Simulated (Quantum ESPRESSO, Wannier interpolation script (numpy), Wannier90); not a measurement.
# 1T TiI2 monolayer: anomalous Hall and Nernst conductivities from Wannier functions, part 3 of 3

How large a transverse current does the Berry curvature of 1T TiI2 monolayer drive, and how does it follow the filling?

Quantum ESPRESSO and Wannier90; PBE, plane waves, spinors with spin–orbit coupling; Wannier interpolation.

So far. Step 3 (Relaxation): Over 1 geometries the lattice constant goes from 4.076 to 4.076 Å and the thickness between the outer atoms from 3.38 to 3.38 Å; the total force ends at 0.0048 eV/Å. Step 4 (The state with spin–orbit coupling): The run ends ferromagnetic, in the typed pattern.

## 11. Interpolation on dense meshes

Level of this step: Wannier interpolation of PBE plane-wave DFT on spinors with spin-orbit coupling, PseudoDojo norm-conserving fully relativistic potentials; rigid bands, intrinsic parts; majority spin along the axis (Wannier interpolation script (numpy)).

Now the model is summed over the zone. Several meshes show the convergence; the finer ones use the symmetry of the state to skip equivalent points.

A script takes Wannier90's subspace and gauge as they are, with no iterations of its own, and reads the exact spin matrices. Pairs of states closer than 0.02 eV are damped in the spin and orbital sums (the key broadening serves the optics alone). Meshes are rounded to multiples of the Wannier mesh, and the results are averaged over the point group, which imposes its zeros and equalities. The cell holds 16.4 Å along the normal, vacuum included. Logs give S/cm of that cell; tables and results give the sheet's conductance, and components with a current or field along the normal have no meaning. The axis is that of the majority spin, which the programs print as a positive magnetization.

File berry.in:

```
seed = w
model = wannier90
reduce_mesh = true
fermi_energy = 0.74956
temperature = 100
threads = 4
electrons = 18
moments = -0.000 -0.000 1.608  -0.000 0.000 -0.013  -0.000 0.000 -0.013
meshes = 48 48 1  100 100 1  148 148 1
outer_window = -13.95 16.27
frozen_window = -13.95 3.17
broadening = 0.1
plane = -0.5 -0.5 -0.0  1 0 0  0 1 0
plane_points = 61
node_window = 0.2
node_mesh = 14
filled_bands = 18
```

Started as:

```
$ python berry.py berry.in
```

Output:

```text
Wannier interpolation of Berry-phase quantities

 bands 94, functions 28, k-points 16 (4 4 1), neighbours 8
 states in the outer window: 90 to 93; frozen: 25 to 27
 subspace: Omega_I = 39.6286 A^2 [...]; least singular value of the projections 2.40e-01; [...]; share on the trial orbitals 0.9533
 total spread 51.5498 A^2
   n      centre (A)                     spread (A^2)
   1    0.0000    0.0000    8.2250     3.2023
   2    0.0000    0.0000    8.2250     2.7694
   3    0.0000    0.0000    8.2250     1.2743
   4    0.0000    0.0000    8.2250     1.8075
   5    0.0000    0.0000    8.2250     1.2687
   6    0.0000    0.0000    8.2250     1.5848
[...]
sums are averaged over 12 operations of the point group (6 with time reversal)
 Fermi level of the model for 18 electrons at 100 K: 0.7572 eV (+8 meV from the typed one)
 model ready after 1 s

 anomalous Hall conductivity at the Fermi level (S/cm)
   mesh            T = 0: yz          zx          xy    |  T: yz          zx          xy       seconds   points summed
   48   48    1          0.0         0.0       287.2  |         0.0         0.0       267.7       1.0      2304
  100  100    1          0.0         0.0       293.1  |         0.0         0.0       269.4       0.5      1040
  148  148    1          0.0         0.0       277.0  |         0.0         0.0       267.0       1.0      2128
 mesh 48 48 1: spin Hall z:xy x:yz y:zx    -120.7       0.6       8.9; orbital    -381.8     -73.9     103.5; Nernst   0.000   0.000  -0.731
 mesh 100 100 1: spin Hall z:xy x:yz y:zx    -121.4       0.6       8.9; orbital    -381.6     -73.9     103.6; Nernst   0.000   0.000  -0.737
 mesh 148 148 1: spin Hall z:xy x:yz y:zx    -120.5       0.6       8.9; orbital    -381.9     -73.9     103.6; Nernst   0.000   0.000  -0.743
 largest part removed by the averaging on the shifted mesh 48 48 1 (noise of model and mesh): ahc 0, shc 0, ohc 0

 at the Fermi level, T = 100 K: states below 17.999, density of states 4.220 /eV a cell
 anomalous Nernst conductivity yz zx xy (A/(m K)):     0.000     0.000    -0.743
 plasma energies xx yy zz (eV):    0.967    0.967    0.000
 spin moment of the model (muB):    0.000    0.000    2.000
 orbital moment about the atoms (muB):   0.0000   0.0000  -0.0698
 spin Hall conductivity ((hbar/e) S/cm); rows current, columns field
   x         5.5        0.0        0.0
             0.0       -5.5        0.6
             0.0       -8.9        0.0
   y         0.0       -5.5       -0.6
            -5.5        0.0        0.0
             8.9        0.0        0.0
   z         0.0     -120.5        0.0
           120.5        0.0        0.0
             0.0        0.0        0.0
 orbital (atom-centred) Hall conductivity ((hbar/e) S/cm); rows current, columns field
   x      -195.5        0.0        0.0
             0.0      195.5      -73.9
             0.0     -103.6        0.0
   y         0.0      195.5       73.9
           195.5        0.0        0.0
           103.6        0.0        0.0
   z         0.0     -381.9        0.0
           381.9        0.0        0.0
             0.0        0.0        0.0
[...]
curvature map on 61 x 61 points: largest |Omega| x y z (A^2)        0.3        0.2      197.0

 touching points of neighbouring bands within 0.2 eV: 0 found (0 s; the search isn't exhaustive)
    k (fractional)              lower band  E-EF (eV)  Chern number

 hybrid Wannier centres of the lowest 18 bands of the model
   normal  place   least direct gap (eV)   Chern number
   b3      0.0          0.041                  2

 done after 6 s
```

It took 6.8 s on 4 threads of Arm Neoverse V1, shared host; peak memory 0.14 GiB; 15 s of CPU time.

The model follows the run's bands within 1.5 eV of the Fermi energy to 14 meV r.m.s. and 72 meV at worst, inside the 50 and 400 meV that were set as limits.

On the meshes from coarse to fine the Hall conductance at 100 K reads 1.137, 1.144 and 1.134 e²/h. The last step changes it by under 1 %, so at the Fermi energy the sum has settled for this model.

On the meshes from coarse to fine the spin Hall component z:xy at 100 K reads -0.513, -0.515 and -0.512 (hbar/e) e²/h. The last step changes it by under 1 %, so at the Fermi energy the sum has settled for this model.

Hybrid Wannier centre against k along the second vector; 7 of 18 lines; values in fraction of the first vector:

| k along the second vector | 1 | 2 | 3 | 4 | 5 | 6 | 7 |
| --- | --- | --- | --- | --- | --- | --- | --- |
| 0.0 | 0 | 0.282 | 0.298 | 0.3 | 0.307 | 0.332 | 0.333 |
| 0.2 | 0.222 | 0.29 | 0.3 | 0.308 | 0.33 | 0.333 | 0.361 |
| 0.4 | 0.285 | 0.292 | 0.304 | 0.312 | 0.333 | 0.335 | 0.39 |
| 0.6 | 0.0680 | 0.168 | 0.291 | 0.301 | 0.307 | 0.310 | 0.333 |
| 0.8 | 0.088 | 0.28 | 0.301 | 0.305 | 0.31 | 0.333 | 0.334 |
| 1.0 | 0 | 0.282 | 0.298 | 0.3 | 0.307 | 0.332 | 0.333 |

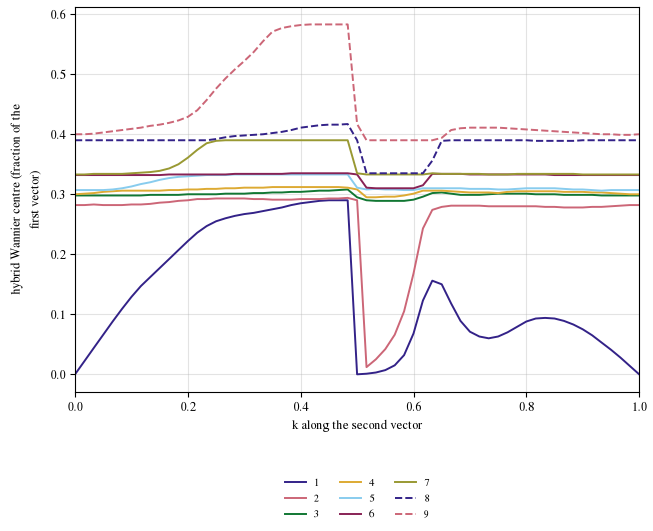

Hybrid Wannier centre against k along the second vector.

The lowest 18 bands of the model come within 41 meV of the next, too close against the model's miss for its index to be trusted.

T = 100 K, mesh [148, 148, 1]. The anomalous Hall conductivity, xy by shift of the Fermi energy, zero at the neutral filling:

| shift of the Fermi energy (eV) | anomalous Hall conductivity, xy (e²/h) |
| --- | --- |
| -1.0 | 0 |
| -0.8 | 0.011 |
| -0.6 | -0.0430 |
| -0.4 | 0.257 |
| -0.2 | -0.101 |
| 0.0 | 1.13 |
| 0.2 | 0.002 |
| 0.4 | 0 |
| 0.6 | -0.00200 |
| 0.8 | -0.004 |
| 1.0 | 0.065 |
| 1.2 | -2.50 |
| 1.4 | -1.31 |

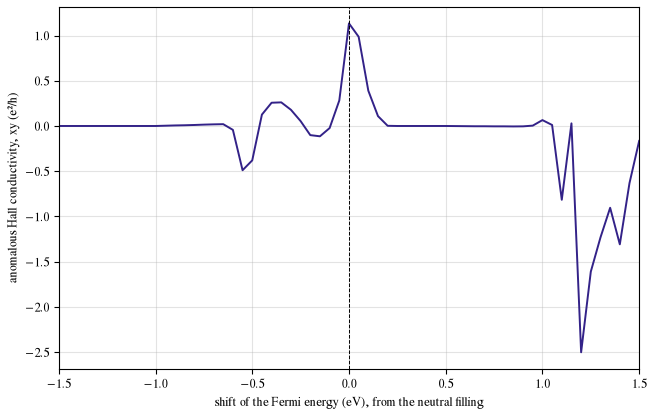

Anomalous Hall conductivity, xy against shift of the Fermi energy.

T = 100 K, mesh [148, 148, 1]. Spin Hall conductivity, z:xy against shift of the Fermi energy, zero at the neutral filling:

| shift of the Fermi energy (eV) | spin Hall conductivity, z:xy ((hbar/e) e²/h) |
| --- | --- |
| -1.4 | 0.007 |
| -1.2 | 0.007 |
| -1.0 | 0.007 |
| -0.8 | 0 |
| -0.6 | -0.00100 |
| -0.4 | -0.123 |
| -0.2 | 0.052 |
| 0.0 | -0.512 |
| 0.2 | 0 |
| 0.4 | 0.001 |
| 0.6 | -0.001 |
| 0.8 | -0.003 |
| 1.0 | 0.035 |
| 1.2 | 0.167 |
| 1.4 | -0.0600 |

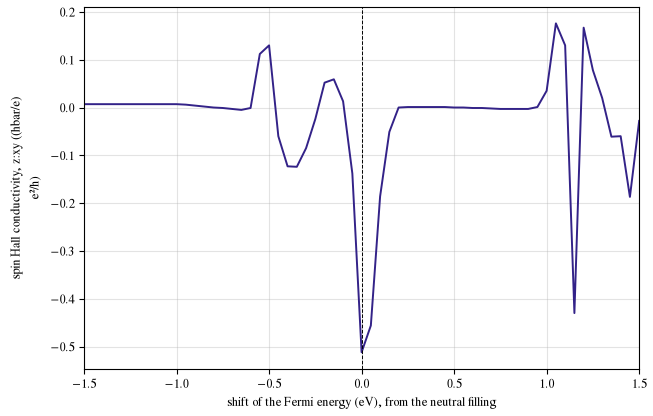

Spin Hall conductivity, z:xy against shift of the Fermi energy.

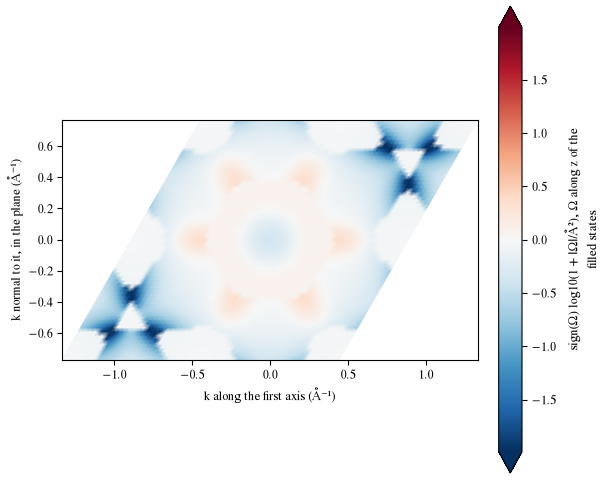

Sign(Ω) log10(1 + |Ω|/Å²), Ω along z of the filled states over k along [1.0, 0.0, 0.0] and k along [0.0, 1.0, 0.0].

## 12. Size in conductance quanta

The log gives 267.1 S/cm for a cell 16.45 Å high. A sheet's conductance is that value times the height: 267.1 S/cm × 16.45×10⁻⁸ cm = 4.393×10⁻⁵ S. One quantum is e²/h = 3.874×10⁻⁵ S, so the sheet carries 1.134 e²/h, whatever the vacuum.

## 13. What came out

```yaml
state: ferromagnetic
anomalous_hall_conductivity_at_100_k_sigma_xy: 1.134 e²/h
anomalous_nernst_conductivity_at_100_k: -1.2 nA/K, in doubt
spin_hall_conductivity_z_xy_spin_current_field_at_100_k: -0.512 (hbar/e) e²/h
wannier_functions: 28, miss along the path 14 meV r.m.s. near the Fermi energy
```

What this shows: At 100 K the intrinsic Hall conductivity of the sheet is 1.13 e²/h. The spin Hall conductivity z:xy is -0.512 (hbar/e) e²/h. In doubt: the Nernst value (not checked against a second model). A shift of the Fermi energy by ±0.1 eV moves the largest component between -0.023 and 1.13 e²/h, so doping, disorder or another functional can change it much. The curvature on the map reaches about 197 Å². In the results only the spin Hall component with the spin along the moments is given; where spin–orbit splittings are small, it also hangs on the damping of close pairs (0.02 eV here). Only the intrinsic part is computed; wherever there are carriers, scattering adds side-jump and skew parts of either sign. The typed magnetic state was kept; it was not shown to be the lowest, and a real sample may order otherwise. Without a Hubbard U, semilocal functionals describe the d shells of such compounds poorly.

[Logs and program files are shortened in this print: banners, set-up blocks, solver, clock and traceback lines can be left out without a mark of their own.]

[Logs are printed without paths, hosts, clocks, repeated set-up lines and the standing remarks that a program may print on its own settings, such as how far it seeks lower states.]

[Hosts, paths, dates, database ids (printed as entryN), source tags and the programs' standing remarks are cut or masked in the printed files.]

[Where a cell is said to come from a database of computed structures, the database is the Materials Project.]

[Lattice constants of own cells that a recipe calls measured were typed without a cited source.]

[This study's Quantum ESPRESSO runs used version 7.5.]
